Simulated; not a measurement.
# Single-point calculation of C₂H₃Cl (charge +1)

- system: C₂H₃Cl, charge +1, multiplicity 2
- method: UKS B2PLYP/x2c-TZVPPall

The geometry comes from this level: PBE0-D4/def2-TZVP.

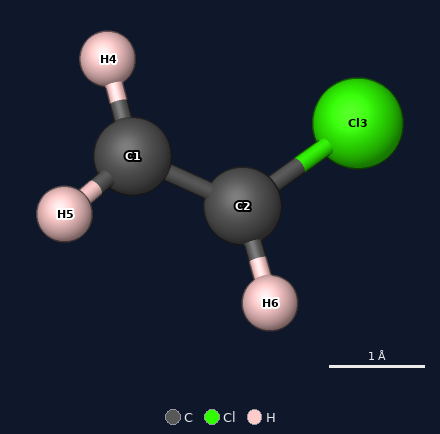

Fig. 1: The structure (ball-and-stick view, seen at a tilt; atoms are numbered from 1 in the order of the input). Bond lengths as drawn: C–C 1.32 Å, C–Cl 1.72 Å and C–H 1.08 Å.

## The input
```yaml
crystal:
  periodic: [false, false, false]
  atoms:
    - {symbol: C, position_ang: [-0.455118, 0.191238, -0.546725]}
    - {symbol: C, position_ang: [0.385624, -0.022196, 0.447963]}
    - {symbol: Cl, position_ang: [0.904852, -1.590036, 0.931928]}
    - {symbol: H, position_ang: [-0.876596, -0.618495, -1.128597]}
    - {symbol: H, position_ang: [-0.738037, 1.206707, -0.795823]}
    - {symbol: H, position_ang: [0.821177, 0.768781, 1.045054]}
basis:
  gaussian: {orbitals: x2c-TZVPPall}
total_charge: 1
magnetization: {spin_polarized: true, initial_magnetization: 1}
hamiltonian: {xc: {name: B2PLYP}, dispersion: d4}
```

Hardware: 4 threads of Intel Xeon, 15 GiB of memory available, shared host.

Launch command:
```bash
dft run in.yaml --threads 4 --pin off --events-out ev --progress --plain --max-ram 10444MiB
```

## Log
```
Error: invalid value for `hamiltonian.dispersion`: no damping is tabulated for this functional; type it, or the functional that lends it
```

## Outcome

```tsv
quantity	value
outcome	refused by the program
```

## What went wrong

The input was spoiled on purpose: damping. The program refused the input: “invalid value for `hamiltonian.dispersion`: no damping is tabulated for this functional; type it, or the functional that lends it”

Cost: the run behind this (6 atoms in its input) lasted 0.05 s of wall time on 4 threads of Intel Xeon Platinum 8488C. The machine was shared with other jobs. The program was a development build.
